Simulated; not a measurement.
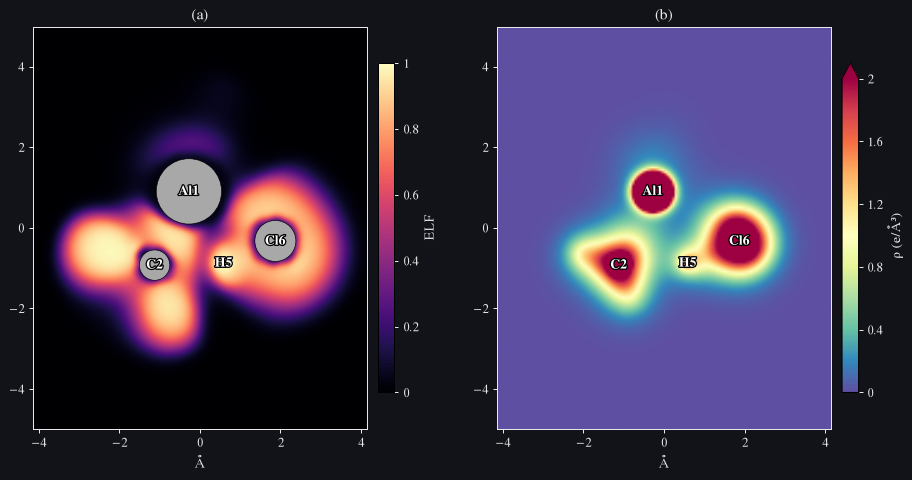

The picture shows: C$_{2}$H$_{7}$AlClF. (a) ELF; (b) electron density on the plane of atoms Al1, Cl6 and H5. Grey discs cover the atomic cores in the ELF map.

A transition-state structure; geometry: PBE0-D4/def2-TZVP.

The calculation used an electronic-structure code, RKS PBE0-D4/def2-TZVPP.

```yaml
atoms:
  - { symbol: Al, position_ang: [-0.5568, -0.3342, 0.2066] }
  - { symbol: C, position_ang: [1.1093, 0.3448, 1.1272] }
  - { symbol: C, position_ang: [-0.4922, -0.7611, -1.6808] }
  - { symbol: F, position_ang: [-1.5313, -1.1843, 1.2429] }
  - { symbol: H, position_ang: [-0.1623, 1.4659, 0.9180] }
  - { symbol: Cl, position_ang: [-1.3770, 1.9862, 0.4410] }
  - { symbol: H, position_ang: [1.8701, 0.6752, 0.4165] }
  - { symbol: H, position_ang: [1.4258, -0.6314, 1.5240] }
  - { symbol: H, position_ang: [1.1559, 0.9996, 2.0053] }
  - { symbol: H, position_ang: [-0.0329, 0.0432, -2.2603] }
  - { symbol: H, position_ang: [0.0878, -1.6712, -1.8622] }
  - { symbol: H, position_ang: [-1.4964, -0.9329, -2.0782] }
```

### Describe what can be read from this map.

- The section cuts through Al, C, H and Cl sites.
- Al–Cl (2.47 Å): ρ at the midpoint is about 0.35 e/Å³, with its minimum of 0.21 e/Å³ about 0.9 Å from Al; the ELF peaks at about 0.80 in the valence shell of Cl, 0.9 Å from its nucleus, and is about 0.60 at the midpoint.
- C–Al (2.02 Å): the density is about 0.62 e/Å³ at the midpoint; the ELF peaks at about 0.95 between the atoms: a polar covalent bond.
- Cl–H (1.40 Å): ρ is about 1.7 e/Å³ halfway; the ELF climbs to about 1 towards the hydrogen, as it does in any bond to H; a covalent bond by its length.
- The ELF also peaks beside Cl6, away from the bonds: lone-pair regions.

Cost: a run of the PBE0-D4/def2-TZVPP calculation behind this (12 atoms in its input) needed 1.8 s on 8 threads of Arm Neoverse V2. Command: `dft run in.yaml --threads 8 --pin off --events-out ev --progress --plain --max-ram 19148MiB`. The host was shared with other jobs. The program was a development build.
